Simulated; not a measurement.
## A breaking trace: CO along the axis, between Pt atomic chains

Aim: conductance and force as the electrodes are drawn apart.

Program: an electronic-structure code. Level of theory: DFT PBE, plane waves, PAW; relaxation of a junction, electrodes held but for their tips, in the first sound run; inputs show where later runs differ. Results are calculated unless marked as measured.

**1. Set-up**

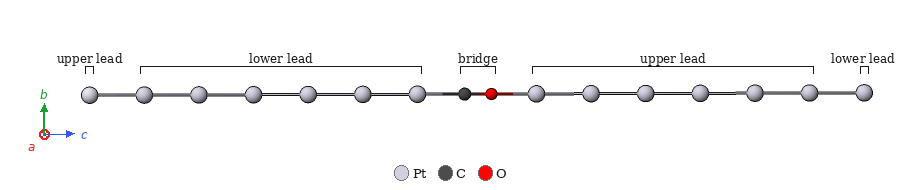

The starting structure, seen from the side, with the c axis across the page (platinum light grey, carbon dark grey, oxygen red). Some periodic images of atoms are drawn too.

The cell holds 14 atoms: 12 Pt, 1 C and 1 O. Cell: a = 7.000 Å, b = 7.000 Å, c = 31.366 Å, α = 90.0°, β = 90.0°, γ = 90.0°. Electrodes: Pt atomic chain; the apex atoms were set 5.186 Å apart. Regions: lower lead, 6 atoms (6 Pt); bridge, 2 atoms (1 C and 1 O); upper lead, 6 atoms (6 Pt). Vacuum lies along a and b. The structure is stacked along c, and the current runs across the ab planes.

**2. Relaxing the junction, displacement 0 Å**

The bridge and the electrodes' tips relax, while 8 atoms stay at the lead's spacing, so that the ends still repeat as a lead. The cutoff is set under the files' recommended one to save time.

The input, input.yaml:

```yaml
crystal:
  lattice:
    - [7.0, 0.0, 0.0]
    - [0.0, 7.0, 0.0]
    - [0.0, 0.0, 31.3658]
  atoms:
    - { symbol: Pt, position: [0.5, 0.5, 0.0], spin: 0.6 }
    - { symbol: Pt, position: [0.5, 0.5, 0.075878823], spin: 0.6 }
    - { symbol: Pt, position: [0.5, 0.5, 0.151757647], spin: 0.6 }
    - { symbol: Pt, position: [0.5, 0.5, 0.22763647], spin: 0.6 }
    - { symbol: Pt, position: [0.5, 0.5, 0.303515294], spin: 0.6 }
    - { symbol: Pt, position: [0.5, 0.5, 0.379394117], spin: 0.6 }
    - { symbol: C, position: [0.5, 0.5, 0.444955971], spin: 0.4 }
    - { symbol: O, position: [0.5, 0.5, 0.482257746], spin: 0.4 }
    - { symbol: Pt, position: [0.5, 0.5, 0.544727059], spin: 0.6 }
    - { symbol: Pt, position: [0.5, 0.5, 0.620605883], spin: 0.6 }
    - { symbol: Pt, position: [0.5, 0.5, 0.696484706], spin: 0.6 }
    - { symbol: Pt, position: [0.5, 0.5, 0.77236353], spin: 0.6 }
    - { symbol: Pt, position: [0.5, 0.5, 0.848242353], spin: 0.6 }
    - { symbol: Pt, position: [0.5, 0.5, 0.924121177], spin: 0.6 }
magnetization:
  spin_polarized: true
kpoints:
  mp_grid: { grid: [1, 1, 1] }
scf:
  occupations: { method: fermi_dirac, width: 0.1 }
hamiltonian:
  xc: pbe
relax:
  constraints: [{ sites: [0, 1, 2, 3, 10, 11, 12, 13] }]
  f_tol: 0.07
  max_steps: 30
basis:
  ecutwfc: "340 eV"
```

The run is started by

```console
$ dft run input.yaml --threads 8 --pin off --max-ram 16384MiB --backend cpu --events-out ev --progress --plain --runs-dir out
```

Numbers of over 12 decimals in the logs are rounded to 6 here.

The program printed:

```text
Warning: basis.ecutwfc = 340 eV is below the records' recommended 420 eV, and the density's cutoff is lower with it unless basis.ecutrho_ratio is high enough to keep the records' density cutoff: compare with a run at a higher cutoff
Engine: dft, aarch64-unknown-linux-gnu
Pseudopotentials: kind: paw
Pseudopotential: Pt, paw, valence charge 18, recommended cutoff 420 eV (normal), Pt.paw
Pseudopotential: C, paw, valence charge 4, recommended cutoff 420 eV (normal), C.paw
Pseudopotential: O, paw, valence charge 6, recommended cutoff 420 eV (normal), O.paw
Functional definition: PBE
  parameter kappa = 0.804
  parameter beta = 0.066725
  exchange = pbe_x(kappa = kappa, mu = beta*pi^2/3)
  correlation = pbe_c(beta = beta)
Crystal: 14 atoms, lattice volume = 1536.924 Å³
Basis set: ecut = 340 eV, 21931 PW (Γ), exchange–correlation on 90×90×384 points (8 copies of the dense FFT grid, shifted against one another)
Bands: 141, of which v1, the nominal top of the filled ones, is band 113 counted from 1 (112 counted from 0)
Symmetry: 8 space group operations
Space group: P4mm (ITA 99), of the structure as read, at distance tolerance 1.2e-4 Å
Magnetic group: BNS 99.163 (UNI 823), of the structure as read, at distance tolerance 1.2e-4 Å
k-points: 1
Non-local potential: Pt, projectors of the file, l = 0: 3, l = 1: 2, l = 2: 2, l = 3: 1
Non-local potential: C, projectors of the file, l = 0: 2, l = 1: 2, l = 2: 1
Non-local potential: O, projectors of the file, l = 0: 2, l = 1: 2, l = 2: 1
PAW form: soft (Blöchl's): semilocal exchange-correlation on the pseudo side does not see the compensation charge
PAW one-centre angular grid: Pt, 590 points (default); XC on 64 Gauss nodes
PAW one-centre angular grid: C, 110 points (default); XC on 64 Gauss nodes
PAW one-centre angular grid: O, 110 points (default); XC on 64 Gauss nodes
Initial density: superposition of atomic densities (neutral atoms: chi_scale 0, normalization atom)
Starting moments: Σ|m| = 8 μB on 14 of 14 sites
Initial wavefunctions: pseudopotential atomic-orbital guess
Functional: x = pbe(κ = 0.804, μ = 0.219515), c = pbe(β = 0.066725)
SCF iter   1: F=—  HF=-151051.475820 eV  |F-HF|=—  |Δ(HF+E_count)|=         —  Δρ=1.52e-2 (↑1.52e-2 ↓1.41e-2)  dr2=9.32e0  dr2_m=3.11e-1  M=5.556 μB ∫|m|=5.599 μB  β_m=0.30  ethr=3.10e-3  ⟨swp⟩=6.0  Hψ=1100  notcnv=0
Mixer restart at iter 1: flushing history
preconditioner: auto → LDOS  [metal: Δε(μ)=0.081 eV  Ē_g=5.452 eV  σ=0.100 eV  W_gap=0.20  n_scr=182 (ndim 8)  ℏωp=10.7 eV  f_vac=0.683  D(μ)=29.92/eV (n_scr^D=158)]
spin=Collinear: LDOS preconditioning applied to the charge; magnetization (m = ρ↑ − ρ↓) channel mixes plain (no charge-response kernel on spin).
SCF iter   2: F=—  HF=-151056.233624 eV  |F-HF|=—  |Δ(HF+E_count)|=    4.76e0  Δρ=9.97e-3 (↑9.97e-3 ↓8.74e-3)  dr2=3.83e0  dr2_m=2.09e-1  M=5.065 μB ∫|m|=5.103 μB  β_m=0.46  ethr=3.10e-3  ⟨swp⟩=2.0  Hψ=479  notcnv=0  defer=28
SCF iter   3: F=—  HF=-151060.797975 eV  |F-HF|=—  |Δ(HF+E_count)|=    4.56e0  Δρ=4.34e-3 (↑4.34e-3 ↓3.67e-3)  dr2=1.10e0  dr2_m=8.53e-2  M=3.932 μB ∫|m|=3.965 μB  β_m=0.73  ethr=1.70e-3  ⟨swp⟩=2.0  Hψ=462  notcnv=0  defer=28
SCF iter   4: F=—  HF=-151061.284336 eV  |F-HF|=—  |Δ(HF+E_count)|=   4.86e-1  Δρ=2.01e-3 (↑1.75e-3 ↓2.01e-3)  dr2=1.28e-1  dr2_m=3.03e-2  M=2.323 μB ∫|m|=2.370 μB  β_m=0.67  ethr=4.85e-4  ⟨swp⟩=2.0  Hψ=482  notcnv=0  defer=28
SCF iter   5: F=—  HF=-151061.370286 eV  |F-HF|=—  |Δ(HF+E_count)|=         —  Δρ=2.56e-3 (↑2.56e-3 ↓2.41e-3)  dr2=2.69e-2  dr2_m=8.18e-2  M=1.136 μB ∫|m|=1.244 μB  β_m=0.67  ethr=5.66e-5  ⟨swp⟩=3.0  Hψ=557  notcnv=0  defer=18
SCF iter   6: F=—  HF=-151061.375411 eV  |F-HF|=—  |Δ(HF+E_count)|=   5.13e-3  Δρ=1.46e-3 (↑1.46e-3 ↓1.26e-3)  dr2=2.66e-3  dr2_m=2.57e-2  M=0.769 μB ∫|m|=0.872 μB  β_m=0.84  ethr=1.19e-5  ⟨swp⟩=2.5  Hψ=413  notcnv=0  defer=18
SCF iter   7: F=—  HF=-151061.385751 eV  |F-HF|=—  |Δ(HF+E_count)|=   1.03e-2  Δρ=5.06e-4 (↑5.06e-4 ↓4.99e-4)  dr2=1.57e-2  dr2_m=1.62e-3  M=0.277 μB ∫|m|=0.377 μB  β_m=0.70  ethr=1.18e-6  ⟨swp⟩=3.0  Hψ=581  notcnv=0  defer=18
SCF iter   8: F=—  HF=-151061.382237 eV  |F-HF|=—  |Δ(HF+E_count)|=   3.51e-3  Δρ=2.57e-4 (↑2.51e-4 ↓2.57e-4)  dr2=2.94e-4  dr2_m=8.50e-4  M=0.187 μB ∫|m|=0.275 μB  β_m=0.85  ethr=1.18e-6  ⟨swp⟩=3.0  Hψ=519  notcnv=0  defer=18
SCF iter   9: F=—  HF=-151061.383110 eV  |F-HF|=—  |Δ(HF+E_count)|=   8.73e-4  Δρ=1.38e-4 (↑1.33e-4 ↓1.38e-4)  dr2=6.59e-4  dr2_m=1.79e-4  M=0.074 μB ∫|m|=0.118 μB  β_m=0.76  ethr=1.30e-7  ⟨swp⟩=3.0  Hψ=533  notcnv=0  defer=18
SCF iter  10: F=—  HF=-151061.383046 eV  |F-HF|=—  |Δ(HF+E_count)|=   6.45e-5  Δρ=6.29e-5 (↑5.04e-5 ↓6.29e-5)  dr2=6.30e-5  dr2_m=3.72e-5  M=0.017 μB ∫|m|=0.050 μB  β_m=0.83  ethr=1.30e-7  ⟨swp⟩=2.5  Hψ=490  notcnv=0  defer=18
SCF iter  11: F=—  HF=-151061.383063 eV  |F-HF|=—  |Δ(HF+E_count)|=   1.70e-5  Δρ=2.67e-5 (↑2.67e-5 ↓2.63e-5)  dr2=1.45e-5  dr2_m=8.00e-6  M=-0.003 μB ∫|m|=0.021 μB  β_m=0.84  ethr=2.79e-8  ⟨swp⟩=2.0  Hψ=475  notcnv=0  defer=18
SCF iter  12: F=—  HF=-151061.383065 eV  |F-HF|=—  |Δ(HF+E_count)|=   2.04e-6  Δρ=1.51e-5 (↑1.48e-5 ↓1.51e-5)  dr2=6.95e-6  dr2_m=2.29e-6  M=-0.005 μB ∫|m|=0.011 μB  β_m=0.80  ethr=6.43e-9  ⟨swp⟩=2.0  Hψ=484  notcnv=0  defer=18
SCF iter  13: F=—  HF=-151061.383065 eV  |F-HF|=—  |Δ(HF+E_count)|=   8.59e-9  Δρ=6.84e-6 (↑6.58e-6 ↓6.84e-6)  dr2=5.91e-7  dr2_m=5.63e-7  M=-0.003 μB ∫|m|=0.007 μB  β_m=0.90  ethr=3.08e-9  ⟨swp⟩=2.0  Hψ=468  notcnv=0  defer=18
SCF iter  14: F=-151061.383064 eV  HF=-151061.383065 eV  |F-HF|=8.98e-7  |Δ(HF+E_count)|=   6.08e-7  Δρ=3.59e-6 (↑3.59e-6 ↓3.16e-6)  dr2=1.08e-6  dr2_m=6.86e-8  M=-0.001 μB ∫|m|=0.004 μB  ethr=2.61e-10  ⟨swp⟩=1.0  Hψ=791  notcnv=0
WARN: the starting moments were not kept: the SCF closed with an absolute magnetisation of 3.8e-3 μB, where they sum to 8 μB in size (14 sites). That is at most 0.1 of that sum. Measured as dr2_m measures the in/out step, that magnetisation stands 4.7e-7 eV from none, at or under the dr2_threshold of 1.0e-4 eV: it is no larger than a step whose dr2_m would equal this threshold. The system may hold no moment; this SCF [...]
SCF 1 converged in 14 iterations: F = -151061.383064 eV  dr2 = 1.08e-6
  greatest PAW one-centre occupation: 1.000 electrons in one spin orbital (limit 2), on the Pt atom at site 9 (counted from 0), in its partial waves of l = 0
relax step   1: F+E_penalty+E_count = -151061.38306435 eV  Δ(F+E_penalty+E_count) = +0.000e0 eV  max|allowed force component| = 3.158e0 eV/Å  Δτ_max = 0.0000 Å  (14 SCF iters, dr2 threshold 1.00e-4 eV, accepted)
Initial density: handed on by an earlier stage of this run
[...]
iter 7 did not close the SCF: its close was put off for a magnetic moment that had not settled (scf_convergence_deferred on its scf_iter line)
SCF iter   7: F=-151061.831760 eV  HF=-151061.831769 eV  |F-HF|=9.23e-6  |Δ(HF+E_count)|=   7.52e-6  Δρ=1.02e-5 (↑1.02e-5 ↓8.66e-6)  dr2=1.15e-5  dr2_m=4.62e-7  M=-0.003 μB ∫|m|=0.018 μB  β_m=0.67  ethr=9.92e-9  ⟨swp⟩=2.0  Hψ=783  notcnv=0
SCF iter   8: F=-151061.831768 eV  HF=-151061.831770 eV  |F-HF|=2.15e-6  |Δ(HF+E_count)|=   1.06e-6  Δρ=5.90e-6 (↑5.90e-6 ↓3.40e-6)  dr2=2.46e-6  dr2_m=2.00e-7  M=-0.002 μB ∫|m|=0.014 μB  ethr=5.09e-9  ⟨swp⟩=1.5  Hψ=700  notcnv=0
the starting moments were not kept: the SCF closed with an absolute magnetisation of 1.3e-2 μB, where they sum to 8 μB in size (14 sites). That is at most 0.1 of that sum. Measured as dr2_m measures the in/out step, that magnetisation stands 9.4e-6 eV from none, at or under the dr2_threshold of 1.0e-4 eV: it is no larger than a step whose dr2_m would equal this threshold.
SCF 3 converged in 8 iterations: F = -151061.831768 eV  dr2 = 2.46e-6
relax step   3: F+E_penalty+E_count = -151061.83176797 eV  Δ(F+E_penalty+E_count) = +6.934e-3 eV  max|allowed force component| = 3.681e0 eV/Å  Δτ_max = 0.1152 Å  (8 SCF iters, dr2 threshold 1.00e-4 eV, rejected (line search))
[...]
relax step   4: F+E_penalty+E_count = -151062.00657911 eV  Δ(F+E_penalty+E_count) = -1.679e-1 eV  max|allowed force component| = 5.143e-1 eV/Å  Δτ_max = 0.0561 Å  (12 SCF iters, accepted)
[...]
relax step   5: F+E_penalty+E_count = -151062.01589551 eV  Δ(F+E_penalty+E_count) = -9.316e-3 eV  max|allowed force component| = 4.877e-1 eV/Å  Δτ_max = 0.0508 Å  (6 SCF iters, dr2 threshold 1.65e-5 eV, accepted)
[...]
relax step   6: F+E_penalty+E_count = -151062.01813073 eV  Δ(F+E_penalty+E_count) = -2.235e-3 eV  max|allowed force component| = 9.108e-2 eV/Å  Δτ_max = 0.0207 Å  (7 SCF iters, dr2 threshold 1.49e-5 eV, accepted)
SCF iter   1: F=—  HF=-151062.018038 eV  |F-HF|=—  |Δ(HF+E_count)|=         —  Δρ=2.01e-4 (↑1.72e-4 ↓2.01e-4)  dr2=1.12e-3  dr2_m=4.54e-5  M=-0.000 μB ∫|m|=0.003 μB  β_m=0.65  ethr=4.38e-6  ⟨swp⟩=2.0  Hψ=490  notcnv=0  defer=28
preconditioner: auto → LDOS  [metal: Δε(μ)=0.100 eV  Ē_g=5.588 eV  σ=0.100 eV  W_gap=0.24  n_scr=76 (ndim 8)  ℏωp=10.7 eV  f_vac=0.688  D(μ)=19.96/eV (n_scr^D=102)]
spin=Collinear: LDOS preconditioning applied to the charge; magnetization (m = ρ↑ − ρ↓) channel mixes plain (no charge-response kernel on spin).
SCF iter   2: F=—  HF=-151062.018468 eV  |F-HF|=—  |Δ(HF+E_count)|=   4.30e-4  Δρ=5.52e-5 (↑5.52e-5 ↓4.64e-5)  dr2=8.15e-5  dr2_m=7.47e-6  M=-0.000 μB ∫|m|=0.002 μB  β_m=0.54  ethr=4.96e-7  ⟨swp⟩=2.0  Hψ=532  notcnv=0  defer=28
SCF iter   3: F=—  HF=-151062.018466 eV  |F-HF|=—  |Δ(HF+E_count)|=   2.40e-6  Δρ=1.71e-5 (↑1.71e-5 ↓1.52e-5)  dr2=8.11e-6  dr2_m=1.09e-6  M=-0.000 μB ∫|m|=0.001 μB  β_m=0.57  ethr=3.61e-8  ⟨swp⟩=2.0  Hψ=430  notcnv=0  defer=28
SCF iter   4: F=—  HF=-151062.018468 eV  |F-HF|=—  |Δ(HF+E_count)|=   2.30e-6  Δρ=6.13e-6 (↑6.13e-6 ↓5.21e-6)  dr2=1.51e-6  dr2_m=1.34e-7  M=-0.000 μB ∫|m|=0.000 μB  β_m=0.61  ethr=3.59e-9  ⟨swp⟩=2.0  Hψ=442  notcnv=0  defer=28
SCF iter   5: F=—  HF=-151062.018468 eV  |F-HF|=—  |Δ(HF+E_count)|=   2.76e-7  Δρ=2.09e-6 (↑2.09e-6 ↓2.03e-6)  dr2=2.48e-7  dr2_m=1.32e-8  M=-0.000 μB ∫|m|=0.000 μB  β_m=0.58  ethr=6.66e-10  ⟨swp⟩=2.0  Hψ=466  notcnv=0  defer=28
SCF iter   6: F=—  HF=-151062.018468 eV  |F-HF|=—  |Δ(HF+E_count)|=   3.56e-8  Δρ=8.64e-7 (↑7.35e-7 ↓8.64e-7)  dr2=3.91e-8  dr2_m=1.42e-9  M=-0.000 μB ∫|m|=0.000 μB  β_m=0.66  ethr=1.10e-10  ⟨swp⟩=2.0  Hψ=464  notcnv=0  defer=28
SCF iter   7: F=-151062.018468 eV  HF=-151062.018468 eV  |F-HF|=2.42e-8  |Δ(HF+E_count)|=   1.33e-8  Δρ=4.31e-7 (↑4.02e-7 ↓4.31e-7)  dr2=2.79e-8  dr2_m=1.67e-10  M=-0.000 μB ∫|m|=0.000 μB  ethr=1.73e-11  ⟨swp⟩=2.0  Hψ=728  notcnv=0
the starting moments were not kept: the SCF closed with an absolute magnetisation of 1.2e-4 μB, where they sum to 8 μB in size (14 sites). That is at most 0.1 of that sum. Measured as dr2_m measures the in/out step, that magnetisation stands 8.1e-10 eV from none, at or under the dr2_threshold of 1.0e-7 eV: it is no larger than a step whose dr2_m would equal this threshold.
SCF 7 converged in 7 iterations: F = -151062.018468 eV  dr2 = 2.79e-8
relax step   7: F+E_penalty+E_count = -151062.01846814 eV  Δ(F+E_penalty+E_count) = -3.374e-4 eV  max|allowed force component| = 2.053e-3 eV/Å  Δτ_max = 0.0071 Å  (7 SCF iters, accepted)
SCF converged after 7 iterations
Magnetization: -0.0001 μB (113.0000 up, 113.0000 down)
Absolute magnetization: 0.0001 μB (∫|ρ↑−ρ↓|, with the PAW one-centre terms)
Spin contamination: 0.0000 ħ² per cell (⟨S²⟩ above its minimum at these occupations)
Per-site moments (μB) at R_I (Å): [(-4.835766262304729e-6, 0.981750), (-2.6194162146144763e-6, 0.981750), (1.4823171792931873e-6, 0.981750), (1.1707172329195384e-6, 0.981750), (2.79453100773065e-6, 0.982102), (1.0788462978569723e-6, 0.743585), (2.0233072623445636e-7, 0.486667), (-7.064344360498778e-7, 0.486667), (-1.6964991244416913e-5, 0.900385), (-1.832578400303449e-5, 0.962588), (-6.458434281319149e-6, 0.963253), (7.193665224728926e-6, 0.981750), (6.5583034069376776e-6, 0.981750), (-9.875504655398707e-7, 0.981750)]
Free energy (F): -151062.018468 eV
Harris-Foulkes:  -151062.018468 eV  (|F-HF|=2.42e-8)
Internal energy: -151061.323640 eV  (E = F + TS)
E sigma→0 (E₀):  -151061.671054 eV
Entropy (-TS):   -0.694828 eV (-49.631 meV/atom)
Fermi energy:    -2.557317 eV
--- Per-component energies (eV) ---
  E_band       = -6946.185504
  E_kinetic    = 7899.324167
  E_local      = -63662.454225  (includes V_loc(G=0)·N_el)
  E_nonlocal   = 2493.952798
  E_hartree    = 26793.831936
  E_xc         = -3224.955860
  E_vxc        = -3731.980509  (∫ρ·V_xc dr)
  E_paw        = -113718.027546  (= ΣΔE_a)
  E_vpaw       = -3532.708778  (= ΣTr[D̂ρ^β])
  E_aug_tail   = 0.010855  (compensation charges beyond the density's cutoff)
  E_ewald      = -7643.005765
  E_smearing   = -0.694828  (= −TS)
  E_closure    = 0.000000  (closes the sum)
  Σ components = -151062.018468   (vs F -151062.018468, Δ=0.00e0)
--- Forces (eV/Å), atoms counted from 1 ---
  atom   1  Pt    -0.00000000     0.00000000     0.11937535
  atom   2  Pt    -0.00000000     0.00000000     0.21151261
  atom   3  Pt    -0.00000000     0.00000000     0.09273668
  atom   4  Pt    -0.00000000     0.00000000    -0.62403609
  atom   5  Pt    -0.00000000     0.00000000     0.00143908
  atom   6  Pt     0.00000000     0.00000000     0.00046106
  atom   7  C     -0.00000000     0.00000000     0.00152464
  atom   8  O      0.00000000     0.00000000    -0.00205275
  atom   9  Pt     0.00000000     0.00000000    -0.00180309
  atom  10  Pt    -0.00000000     0.00000000    -0.00195511
  atom  11  Pt     0.00000000     0.00000000     0.51253192
  atom  12  Pt    -0.00000000     0.00000000    -0.25944139
  atom  13  Pt    -0.00000000     0.00000000    -0.04059255
  atom  14  Pt     0.00000000     0.00000000    -0.00969597
  max |Σ_I F_I| component: 4.41e-6 eV/Å
--- Relaxed structure (7 steps of the walk, 6 accepted, 0 SCFs on fresh bases) ---
  F+E_penalty+E_count = -151062.01846814 eV   max|allowed force component| = 2.053e-3 eV/Å
  atoms:
    - { symbol: Pt, position: [0.5, 0.5, 0.0] }
    - { symbol: Pt, position: [0.5, 0.5, 0.075878823] }
    - { symbol: Pt, position: [0.5, 0.5, 0.151757647] }
    - { symbol: Pt, position: [0.5, 0.5, 0.22763647] }
    - { symbol: Pt, position: [0.5, 0.5, 0.303542] }
    - { symbol: Pt, position: [0.5, 0.5, 0.382962] }
    - { symbol: C, position: [0.5, 0.5, 0.440433] }
    - { symbol: O, position: [0.5, 0.5, 0.478047] }
    - { symbol: Pt, position: [0.5, 0.5, 0.547638] }
    - { symbol: Pt, position: [0.5, 0.5, 0.622035] }
    - { symbol: Pt, position: [0.5, 0.5, 0.696484706] }
    - { symbol: Pt, position: [0.5, 0.5, 0.77236353] }
    - { symbol: Pt, position: [0.5, 0.5, 0.848242353] }
    - { symbol: Pt, position: [0.5, 0.5, 0.924121] }
```

The job ended after 21 s (8 threads of Arm Neoverse V2, shared host; peak memory 1.4 GiB).

The steps of the relaxation:

```csv
step,energy less that of the first step (eV),largest force component (eV/Å)
1,0.0000,3.1583
2,-0.4556,2.1125
3,-0.4487,3.6806
4,-0.6235,0.5143
5,-0.6328,0.4877
6,-0.6351,0.0911
7,-0.6354,0.0021
```

Relaxation step 3 was tried and not accepted.

The run keeps the 8 symmetry operations that it works with, so distortions that break them were not tested.

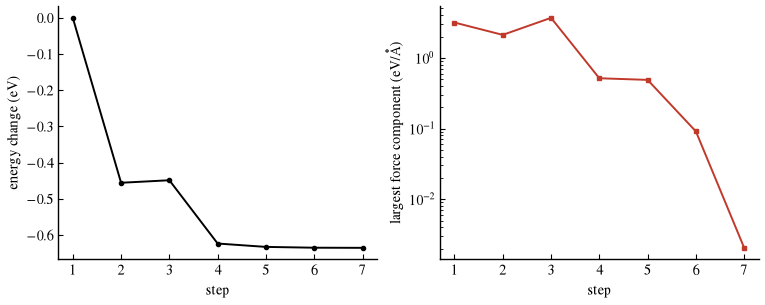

Energy and largest force along the relaxation.

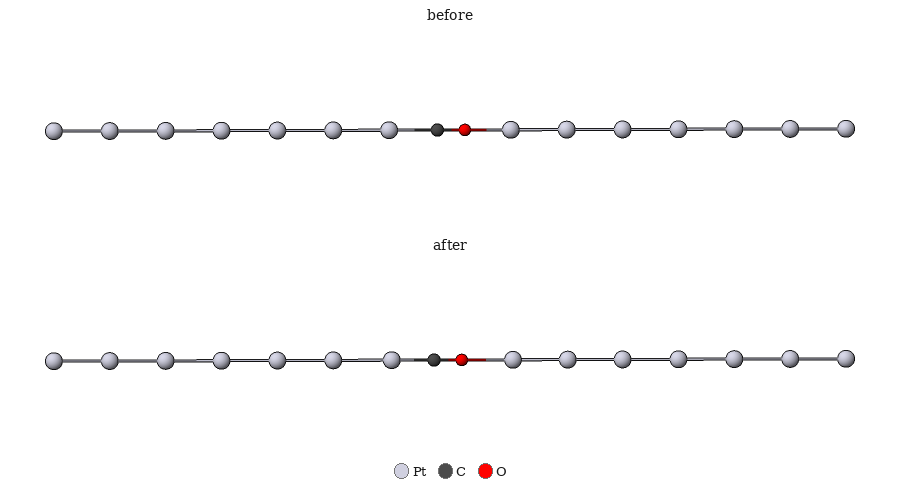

The structure before and after the relaxation, drawn at the same scale.

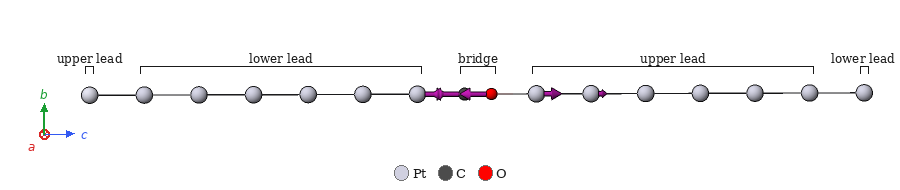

Displacements in the relaxation, exaggerated; the longest in the cell stands for 0.14 Å. Some periodic images of atoms are drawn too.

The atoms that moved most (Å):

```csv
atom,dx,dy,dz,length
C7,0.000,0.000,-0.142,0.142
O8,0.000,0.000,-0.132,0.132
Pt6,0.000,0.000,0.112,0.112
Pt9,0.000,0.000,0.091,0.091
Pt10,0.000,0.000,0.045,0.045
```

Numbers from this step:

* energy at zero smearing: -151061.6711 eV

The largest force component on a free atom ends at 0.002 eV/Å, under the limit of 0.07. The apex atoms end 5.17 Å apart, and their nearest bridge atoms lie at 1.80 Å (Pt–C) and 2.18 Å (Pt–O).

[end of part 1 of 4]

[Logs are printed without paths, hosts, clocks, repeated set-up lines and the standing remarks that a program may print on its own settings, such as how far it seeks lower states.]

[Hosts, paths, dates, database ids (printed as entryN), source tags and the programs' standing remarks are cut or masked in the printed files.]
